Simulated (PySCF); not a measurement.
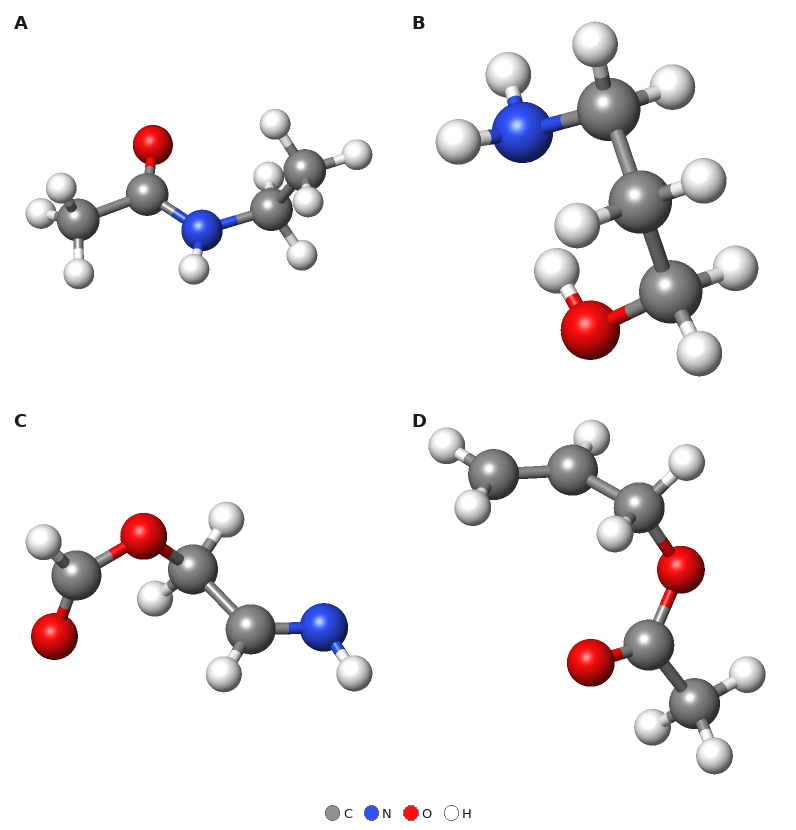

Simulated data, not a measurement (program: PySCF).

```xyz
15
charge 0, multiplicity 1
C     2.1278   -0.2755    0.5371
C     1.2487    0.4843   -0.4440
N    -0.0837   -0.0580   -0.5603
C    -1.1436    0.4819    0.1050
C    -2.4452   -0.2751   -0.0393
O    -1.0503    1.4875    0.7812
H     1.6752   -0.2719    1.5400
H     2.2694   -1.3237    0.2285
H     3.1225    0.1901    0.6107
H     1.1230    1.5241   -0.1095
H     1.7150    0.5104   -1.4431
H    -0.2144   -0.9292   -1.0562
H    -2.5916   -0.9067    0.8508
H    -3.2691    0.4491   -0.0682
H    -2.4837   -0.9147   -0.9327
```

> Which picture belongs to the input above?

A. The file holds C4H9NO, `CCNC(C)=O`.

Cost: 4 timed runs behind this (inputs of 11 to 15 atoms) took 42 to 68 s of wall time each, on one thread (processor not recorded).
